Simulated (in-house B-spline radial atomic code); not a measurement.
The Cm⁵⁺ ion; electrons: [Xe] 4f14 5d9 5f6 6s2 6p6 (high spin). Method: scalar-relativistic (spin-free one-electron X2C) BHandHLYP, spin-polarised, spherical density, exact exchange averaged over the configuration, Fermi nucleus, basis-set limit; computed with an in-house B-spline radial code. Radial functions and radii carry no picture-change correction.

```
Z = 96
electrons = 91.0
configuration = [Xe] 4f14 5d9 5f6 6s2 6p6
hamiltonian = x2c
method = bhandhlyp
spin_polarised = True
nucleus = fermi
rms_radius = 5.815319278795736
mass_number = 247
atomic_mass = 247.070352678
speed_of_light = 137.035999084
exact_exchange = averaged over the configuration
```

Launched within a batch that task.json describes:
```bash
python run_scf.py task.json out
```

Wanted: the number of electrons inside radius r (solid) and the radial density 4πr²ρ (dashed).

The count levels off at 91 electrons. Half of them lie within 0.315 bohr, 90 % within 1.18 bohr and 99 % within 2.14 bohr. The radial density has minima at 0.016, 0.070 and 0.20 bohr, where the count stands at 2.0, 10.9 and 30.3; these part the shells that the density resolves.

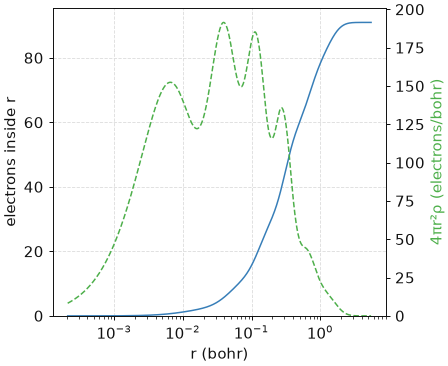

Run time: the calculation behind this took 0.73 s of wall time on one thread (processor not recorded).
